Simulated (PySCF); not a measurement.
Excited-state calculation, with input and output: C4H12B2S

- system: C4H12B2S
- method: TDDFT CAM-B3LYP/def2-SVPD, vertical, gas phase, core orbitals frozen in the response (PySCF 2.14.0)

The geometry comes from this level: GFN2-xTB. It belongs to a series of runs on one base structure; here: constitutional isomer.

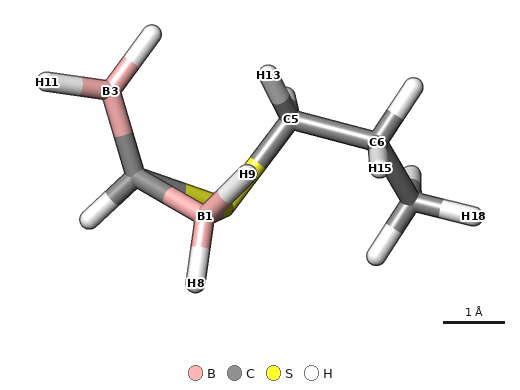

**Figure 1.** The structure (stick view, seen at a tilt; atoms are numbered from 1 in the order of the input).

The input:
```
{"job": {"kind": "uv", "xc": "CAM-B3LYP", "basis": "def2-SVPD", "nstates": 8, "ntriplets": 3}, "charge": 0, "multiplicity": 1}
B      1.436660     1.382241    -0.083019
C      2.146425     0.078475    -0.733993
B      2.800555    -0.923482     0.190112
S      0.352602     0.171651    -1.123377
C     -0.527758    -0.802789     0.159540
C     -1.722444    -0.032784     0.701037
C     -2.777438     0.213387    -0.369425
H      1.603090     2.414926    -0.617347
H      1.149370     1.363650     1.057555
H      2.649504     0.317977    -1.665346
H      3.971366    -0.960574     0.182642
H      2.218858    -1.602821     0.947943
H      0.188127    -1.019567     0.948084
H     -0.844462    -1.730473    -0.317575
H     -1.379195     0.922042     1.104717
H     -2.157667    -0.607083     1.523057
H     -3.147249    -0.729955    -0.764781
H     -3.616596     0.767240     0.043171
H     -2.353552     0.787187    -1.190458
```

The first line tells a small driver script what to run in PySCF; the rest is the geometry in Å.

Run on 1 CPU thread, shared host.

Run as:
```bash
OMP_NUM_THREADS=1 python <driver script> task.json out
```

The program's output:
```
coarse grid: 15584 points
cycle   1  E = -606.9981569899  dE =  7.859e-01  |g| = 3.206e-01  |ddm| = 6.601e+00
cycle   2  E = -607.0159686933  dE = -1.781e-02  |g| = 2.455e-01  |ddm| = 1.236e+00
cycle   3  E = -607.0320953221  dE = -1.613e-02  |g| = 5.444e-02  |ddm| = 5.212e-01
cycle   4  E = -607.0328444484  dE = -7.491e-04  |g| = 2.161e-02  |ddm| = 1.312e-01
cycle   5  E = -607.0329679390  dE = -1.235e-04  |g| = 4.610e-03  |ddm| = 4.389e-02
cycle   6  E = -607.0329743687  dE = -6.430e-06  |g| = 7.504e-04  |ddm| = 1.096e-02
final grid: 143464 points
cycle   7  E = -607.1140568730  dE = -4.523e-05  |g| = 3.925e-03  |ddm| = 1.093e-01
cycle   8  E = -607.1140577177  dE = -8.447e-07  |g| = 3.691e-03  |ddm| = 1.535e-02
cycle   9  E = -607.1140611835  dE = -3.466e-06  |g| = 2.397e-04  |ddm| = 5.436e-03
cycle  10  E = -607.1140611964  dE = -1.294e-08  |g| = 1.898e-04  |ddm| = 1.028e-03
cycle  11  E = -607.1140612064  dE = -9.971e-09  |g| = 2.621e-05  |ddm| = 4.403e-04
cycle  12  E = -607.1140612066  dE = -2.649e-10  |g| = 1.183e-05  |ddm| = 9.550e-05
```

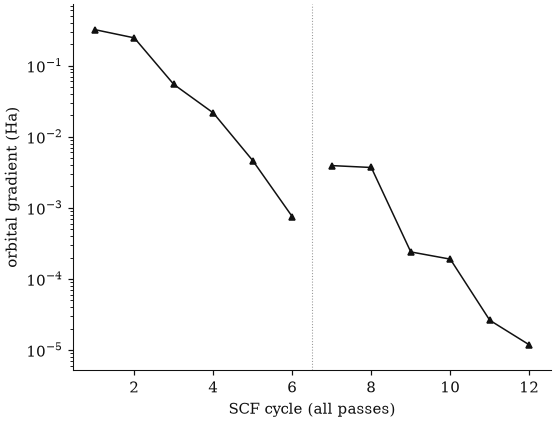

**Figure 2.** Convergence of the self-consistent field: orbital gradient against the SCF cycle. The dotted line marks the change from a coarse to the final integration grid. The first 6 cycles use a coarse grid, the final grid takes over at cycle 7, and the field converges after 12 cycles in all.

```
converged SCF energy = -607.1140612066

Static polarisability (au): isotropic 97.794, principal 82.461 91.826 119.095

Singlet excitations
state   eV       nm        f      main configurations
  1   5.7994    213.8   0.06770   H->L 0.85
  2   6.2248    199.2   0.05210   H-1->L 0.58, H-4->L 0.21, H-3->L 0.11
  3   6.6083    187.6   0.01172   H-2->L 0.45, H-3->L 0.18, H->L+2 0.10
  4   6.9089    179.5   0.06879   H->L+2 0.41, H-2->L 0.14, H->L+5 0.08
  5   7.0819    175.1   0.03396   H-1->L 0.30, H-4->L 0.25, H-3->L 0.18
  6   7.1217    174.1   0.00249   H->L+3 0.55, H->L+6 0.11
  7   7.3252    169.3   0.01399   H-4->L 0.28, H-3->L 0.22, H-2->L 0.19
  8   7.4543    166.3   0.01264   H->L+1 0.65, H->L+2 0.10

Triplet excitations (Tamm-Dancoff, eV): 4.9655 5.5901 6.0755
```

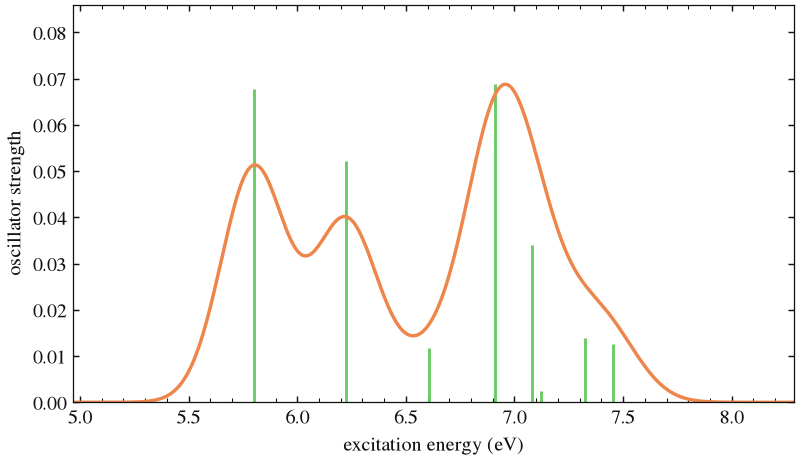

**Figure 3.** Computed excitations as sticks (degenerate states added up, dark ones marked on the axis), with a Gaussian envelope of 0.35 eV full width at half maximum, scaled to the tallest. Of the 8 states the lowest lies at 5.80 eV (f = 0.068); the strongest line is at 6.91 eV, or 179 nm (f = 0.069).

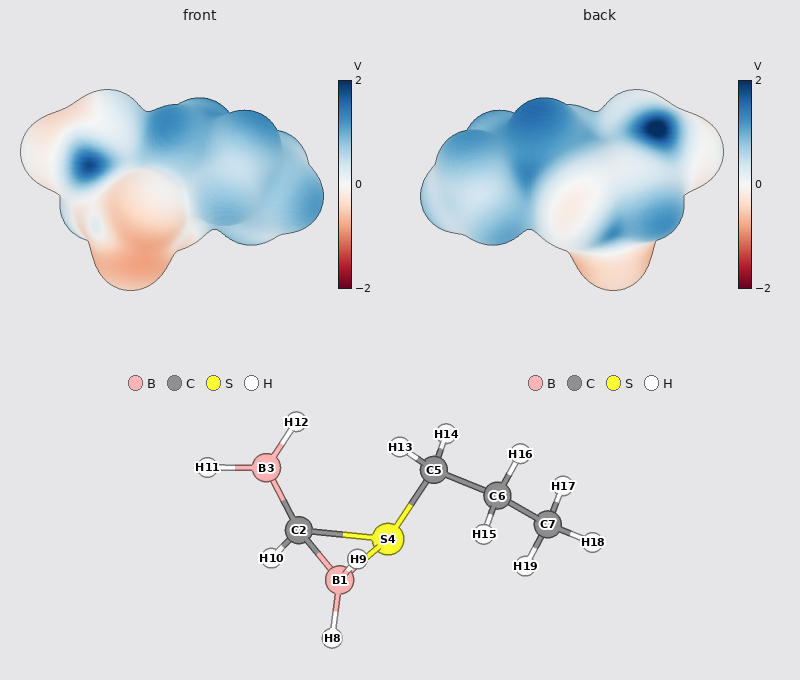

**Figure 4.** The electrostatic potential painted on the density surface at 0.004 e/bohr³, seen face on and from behind; the colour scale runs from red (negative) to blue (positive). The bare structure is drawn below in the same view. A positive charge is drawn to the negative regions and a negative charge to the positive ones. Its dipole moment is 2.76 D.

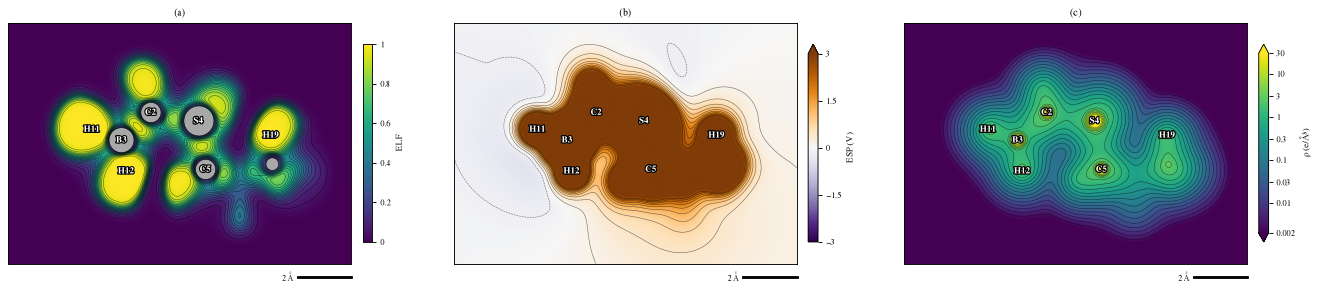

**Figure 5.** (a) electron localisation function; (b) electrostatic potential; (c) electron density on the plane of atoms H11, B3 and H12. Grey discs, where drawn, cover atomic cores. C–S (1.84 Å): ρ at the midpoint is about 1.2 e/Å³; the ELF peaks at about 0.95 between the atoms (a covalent bond).

Key numbers:

```csv
quantity,value
outcome,converged
total energy,−607.114061 hartree
HOMO,−9.07 eV
LUMO,−0.06 eV
dipole moment,2.76 D
mean polarisability,97.79 a.u.
lowest singlet excitation,5.80 eV
wall time,70 s
peak memory,1.1 GiB
```

Hardware: one thread of Arm Neoverse V2. The machine was shared with other jobs.
